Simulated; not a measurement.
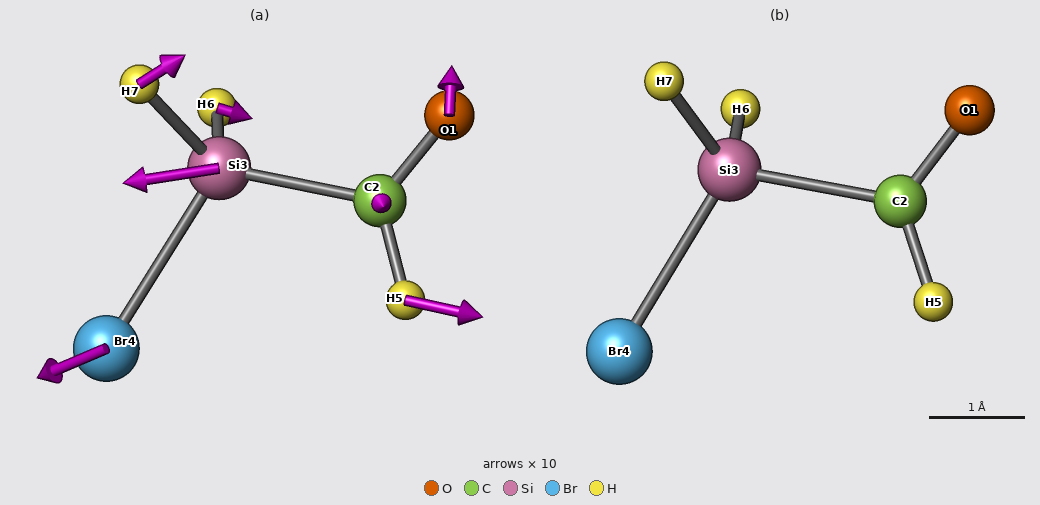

The structure of CH3BrOSi (coarse preliminary run) before (left) and after (right) a relaxation, at one scale. The purple arrows give the displacements, magnified 10 times.

The picture is a ball-and-stick view, seen at a tilt.

The start comes from a force field.

Level of theory: RKS PBE-D4/def2-SVP.

Input
```yaml
crystal:
  periodic: [false, false, false]
  atoms:
    - {symbol: O, position_ang: [-0.714900, 0.541100, -1.888900]}
    - {symbol: C, position_ang: [-0.523500, -0.251100, -1.039800]}
    - {symbol: Si, position_ang: [0.263700, 0.288100, 0.539700]}
    - {symbol: Br, position_ang: [0.649300, -1.483700, 1.857400]}
    - {symbol: H, position_ang: [-0.755700, -1.324300, -1.165700]}
    - {symbol: H, position_ang: [-0.528500, 1.279200, 1.315600]}
    - {symbol: H, position_ang: [1.670800, 0.882600, 0.336000]}
basis:
  gaussian: {orbitals: def2-SVP}
hamiltonian: {xc: pbe, dispersion: d4}
relax: {f_tol: 0.03, max_steps: 200}
```

Launched with:
```bash
dft run in.yaml --threads 2 --pin off --events-out ev --progress --plain --max-ram 4352MiB
```

Describe what moved and what it gained.

Answer. Over 4 accepted moves (5 points after the start) the energy falls by 0.246 eV. Largest force component: 3 eV/Å at the start, 0.019 eV/Å at the end. The line search rejected the trial step at point 2 of the run, counted from 0. The largest move after the best rigid fit is that of Si3, 0.10 Å. Largest moves by element: Si 0.10 Å, Br 0.10 Å, H 0.09 Å, O 0.06 Å, C 0.02 Å. Near-neighbour distances that change, for instance: C2–Si3 1.845 → 1.946 Å, Si3–H7 1.541 → 1.501 Å, O1–C2 1.177 → 1.216 Å, C2–H5 1.105 → 1.137 Å. Among the angles between lasting bonds that change: Br4–Si3–H7 103.0° → 109.8°, C2–Si3–H6 114.5° → 108.1°, C2–Si3–H7 112.9° → 108.1°.

Run time: the run behind this (7 atoms in its input) took 9 s of wall time on 2 threads of Arm Neoverse V2. The host was shared, and the program was a development build.
